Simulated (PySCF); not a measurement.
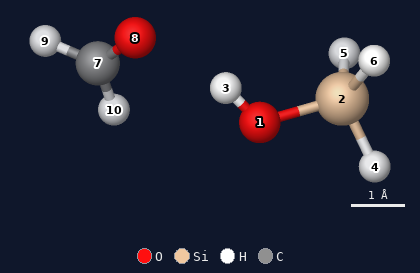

**Figure 1.** The input geometry (ball-and-stick view, seen at a tilt; atoms are numbered from 1 in the order of the input). Bond lengths as drawn: C–H 1.10 Å, C–O 1.20 Å, H–O 0.93 Å, H–Si 1.43 to 1.47 Å and O–Si 1.65 Å.

CH6O2Si: geometry relaxation

CH6O2Si, computed with PBE0-D3(BJ)/def2-SVPD geometry optimisation, gas phase (PySCF 2.14.0).

### Input
```
{"job": {"xc": "PBE0", "basis": "def2-SVPD", "d3": "d3bj", "grid": 2, "kind": "geom", "shake": 0.01}, "charge": 0, "multiplicity": 1, "parts": [{"atoms": "0-5", "charge": 0, "multiplicity": 1}, {"atoms": "6-9", "charge": 0, "multiplicity": 1}]}
O      1.148833    -0.632453    -0.166346
Si    -0.356617     0.039449    -0.093434
H      1.831590    -0.304749     0.376235
H     -1.055534    -0.750753    -1.064768
H     -0.903813    -0.101175     1.250471
H     -0.328709     1.467944    -0.451727
C      3.513732    -1.512060     2.052200
O      3.302584    -0.389660     1.672938
H      4.293264    -1.739352     2.799655
H      2.925220    -2.378656     1.703618
```

The first line tells a small driver script what to run in PySCF; the rest is the geometry in Å.

Hardware: 1 CPU thread, shared host.

Command:
```bash
OMP_NUM_THREADS=1 python <driver script> task.json out
```

### The program's output
```
step   0  E = -481.09985285  max force = 0.030867
step   1  E = -481.10472743  max force = 0.002531
step   2  E = -481.10481920  max force = 0.004423
step   3  E = -481.10485507  max force = 0.003446
step   4  E = -481.10492430  max force = 0.000601
step   5  E = -481.10493170  max force = 0.000190
optimisation converged
```

### Trajectory as extended XYZ (Å, eV, eV/Å), 6 frames, from step=0 to step=5
```
10
Properties=species:S:1:pos:R:3:forces:R:3 step=0 energy=-13091.39381
O     1.1488   -0.6324   -0.1663   -0.7124  -0.8640  -1.1251
Si   -0.3566    0.0394   -0.0934    0.5545   0.2496   0.0807
H     1.8316   -0.3048    0.3762    1.5873   0.6227   1.2395
H    -1.0555   -0.7508   -1.0648   -0.8705  -0.4482  -0.6963
H    -0.9038   -0.1012    1.2505   -0.4292  -0.0340   0.6434
H    -0.3287    1.4679   -0.4517   -0.0948   0.4177  -0.1121
C     3.5137   -1.5121    2.0522   -0.1444   0.2352   0.0632
O     3.3026   -0.3897    1.6729    0.0355  -0.0736  -0.0156
H     4.2933   -1.7393    2.7997    0.2875   0.0447   0.1622
H     2.9252   -2.3787    1.7036   -0.2134  -0.1501  -0.2398
10
Properties=species:S:1:pos:R:3:forces:R:3 step=1 energy=-13091.52645
O     1.2253   -0.7933   -0.1579   -0.1236  -0.0595  -0.0487
Si   -0.3066   -0.1240   -0.1017    0.1172   0.0590   0.0905
H     1.9129   -0.4385    0.4279   -0.0171   0.1301   0.0206
H    -1.1509   -0.8664   -1.0710    0.0165  -0.0762  -0.0804
H    -0.9116   -0.2613    1.2606    0.0179   0.0219   0.0133
H    -0.2933    1.3265   -0.4693    0.0103  -0.0196   0.0216
C     3.4853   -1.3687    2.0554    0.0842  -0.0778   0.0325
O     3.2785   -0.2433    1.6828   -0.0846  -0.0151  -0.0599
H     4.2868   -1.5940    2.7937   -0.0348   0.0005  -0.0080
H     2.8897   -2.2294    1.6729    0.0140   0.0367   0.0184
10
Properties=species:S:1:pos:R:3:forces:R:3 step=2 energy=-13091.52895
O     1.2306   -0.7744   -0.1487   -0.0945  -0.0357  -0.0600
Si   -0.3039   -0.1197   -0.0964    0.0170  -0.0022  -0.0063
H     1.9077   -0.3876    0.4298    0.0514   0.0054   0.0398
H    -1.1290   -0.8823   -1.0733    0.0136  -0.0111  -0.0060
H    -0.9079   -0.2522    1.2671   -0.0016   0.0132   0.0026
H    -0.2954    1.3279   -0.4690   -0.0156   0.0126   0.0094
C     3.4899   -1.3782    2.0492   -0.2274  -0.1004  -0.0036
O     3.2462   -0.2660    1.6586    0.1722   0.0557   0.0857
H     4.2862   -1.5877    2.7966    0.0421   0.1091  -0.0389
H     2.9006   -2.2494    1.6865    0.0429  -0.0465  -0.0226
10
Properties=species:S:1:pos:R:3:forces:R:3 step=3 energy=-13091.52993
O     1.2262   -0.7720   -0.1499    0.0322  -0.0066   0.0088
Si   -0.3063   -0.1176   -0.0960   -0.0600  -0.0185  -0.0428
H     1.9021   -0.3769    0.4258    0.0401  -0.0349   0.0063
H    -1.1226   -0.8887   -1.0763    0.0050   0.0215   0.0261
H    -0.9089   -0.2470    1.2685   -0.0064   0.0059  -0.0043
H    -0.2997    1.3297   -0.4690   -0.0165   0.0162   0.0019
C     3.4787   -1.3863    2.0552    0.1772   0.0766  -0.0330
O     3.2600   -0.2687    1.6652   -0.0996   0.0142  -0.0255
H     4.2886   -1.5749    2.7923   -0.0342  -0.0925   0.0442
H     2.9030   -2.2620    1.6824   -0.0378   0.0182   0.0181
10
Properties=species:S:1:pos:R:3:forces:R:3 step=4 energy=-13091.53181
O     1.2257   -0.7753   -0.1502    0.0064   0.0072   0.0075
Si   -0.3070   -0.1177   -0.0970   -0.0134  -0.0129  -0.0189
H     1.9057   -0.3858    0.4250    0.0076  -0.0202   0.0009
H    -1.1250   -0.8865   -1.0758    0.0005   0.0071   0.0082
H    -0.9109   -0.2469    1.2669   -0.0023   0.0051  -0.0016
H    -0.3023    1.3304   -0.4691   -0.0056   0.0044   0.0023
C     3.4842   -1.3828    2.0534    0.0309   0.0247  -0.0109
O     3.2588   -0.2652    1.6665   -0.0125  -0.0012   0.0017
H     4.2880   -1.5819    2.7949   -0.0064  -0.0209   0.0108
H     2.9024   -2.2557    1.6825   -0.0053   0.0067   0.0001
10
Properties=species:S:1:pos:R:3:forces:R:3 step=5 energy=-13091.53201
O     1.2238   -0.7790   -0.1497    0.0022   0.0029   0.0071
Si   -0.3082   -0.1185   -0.0983    0.0021  -0.0029   0.0000
H     1.9056   -0.3948    0.4270   -0.0036   0.0010  -0.0024
H    -1.1277   -0.8851   -1.0767    0.0006  -0.0011  -0.0014
H    -0.9135   -0.2464    1.2651   -0.0013   0.0026   0.0000
H    -0.3030    1.3302   -0.4692    0.0008  -0.0007  -0.0002
C     3.4866   -1.3800    2.0535    0.0072  -0.0040  -0.0097
O     3.2627   -0.2613    1.6696   -0.0049  -0.0009   0.0026
H     4.2878   -1.5865    2.7961   -0.0026   0.0022   0.0041
H     2.9024   -2.2500    1.6792   -0.0004   0.0008   0.0000
```

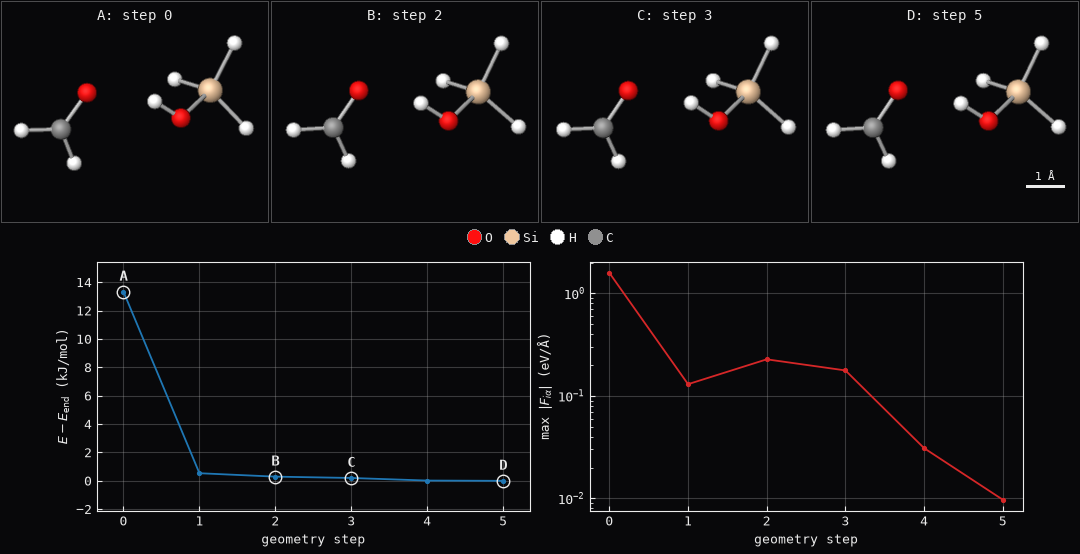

**Figure 2.** Frames of the relaxation (ball-and-stick view, seen at a tilt) above the curves, on which the letters mark them (steps are counted from 0).

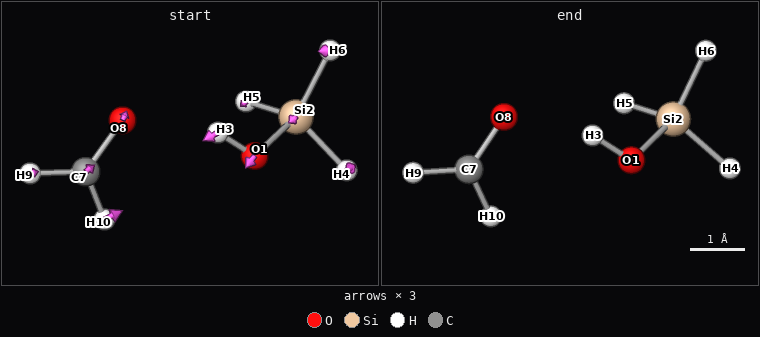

**Figure 3.** Before (left) and after (right) the relaxation, at one scale (ball-and-stick view, seen at a tilt). The pink arrows give the displacements, magnified 3 times. After 5 geometry steps the energy has fallen by 13.3 kJ/mol. Largest force component: 1.6 eV/Å at the start, 0.0097 eV/Å at the end. The atom that moves furthest after the best rigid fit is H10 (0.14 Å). By element the largest moves are H 0.14 Å, O 0.11 Å, C 0.08 Å, Si 0.08 Å. Among the contacts that change: Si2–H4 1.434 → 1.489 Å, O1–H3 0.932 → 0.972 Å, Si2–H5 1.458 → 1.497 Å, Si2–H6 1.473 → 1.495 Å. Among the angles that change: O1–Si2–H4 101.0° → 106.3°, H4–Si2–H5 112.9° → 109.4°, H4–Si2–H6 112.3° → 109.7°. (Atoms are counted from 1 in the order of the input.)

### Summary

| quantity | value |
| --- | --- |
| outcome | converged |
| total energy | −481.104932 hartree |
| dipole moment | 3.05 D |
| point group | C1 |
| wall time | 42 s |
| peak memory | 0.57 GiB |

Hardware used: one thread of Arm Neoverse V1. The machine was shared with other jobs.
